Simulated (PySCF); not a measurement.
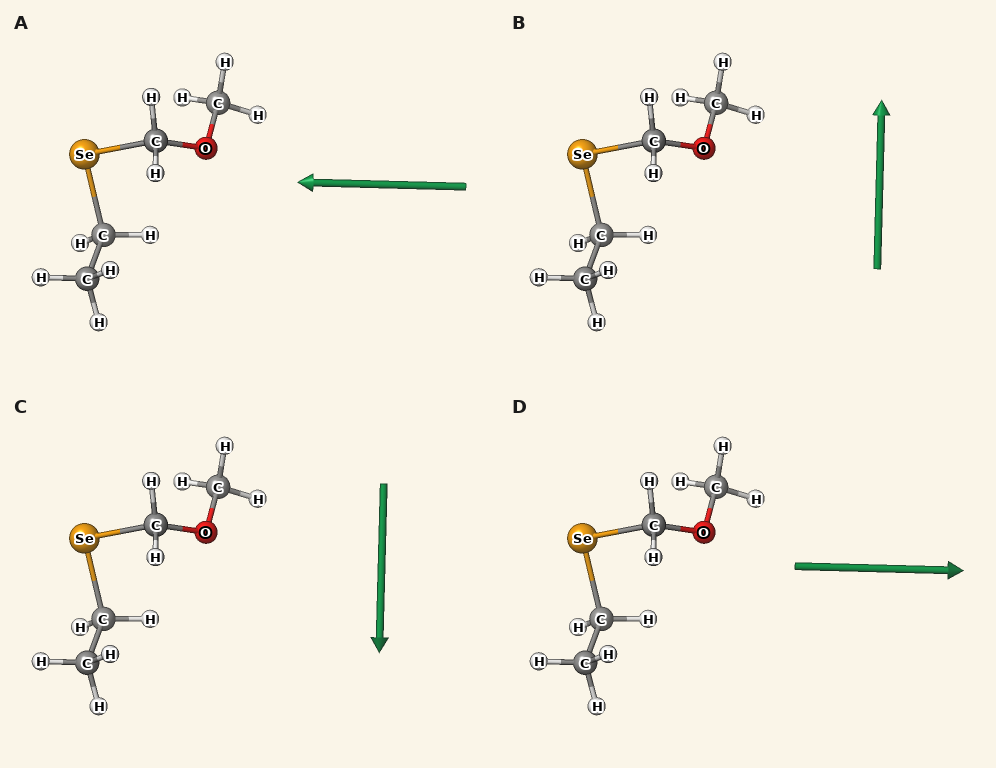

The same molecule four times, each with an arrow. Computed geometry: GFN2-xTB optimisation. No frequency run is at hand to confirm it as a minimum. Method: CAM-B3LYP/def2-SVPD, gas phase (PySCF 2.14.0).

Which arrow points along the dipole moment, from the negative to the positive end?

Answer. D. The dipole moment is 0.81 D.

The geometry is semi-empirical. Around Se such bond lengths and angles can be off by a tenth of an ångström or more and by several degrees, and values that hang on the shape move with them.

The TDDFT CAM-B3LYP/def2-SVPD run behind this (16 atoms in its input) took 48 s of wall time on one thread (processor not recorded).
